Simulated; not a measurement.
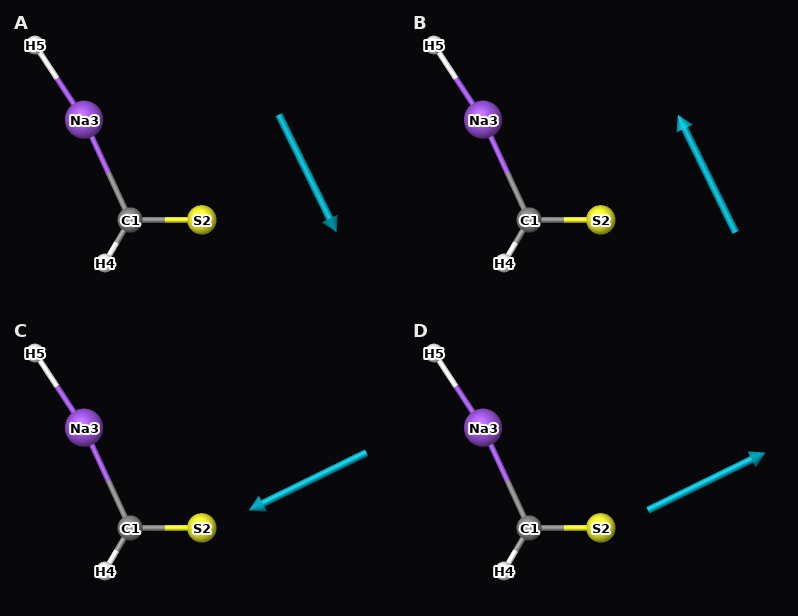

The same molecule four times, each with an arrow. State: neutral, doublet. Computed geometry: PBE-D4/def2-SVP optimisation. No frequency run is at hand to confirm it as a minimum. Level of theory: UKS PBE-D4/def2-SVP.

Which arrow points along the dipole moment, from the negative to the positive end?

Answer. A. The dipole moment is 3.04 D; it points from the side of H5 to the side of S2, H4 (the outermost atoms at the two ends).

Run time: the run behind this (5 atoms in its input) took 30 s on 2 threads of Arm Neoverse V2. The host was shared, so the time is rough. The program was a development build.
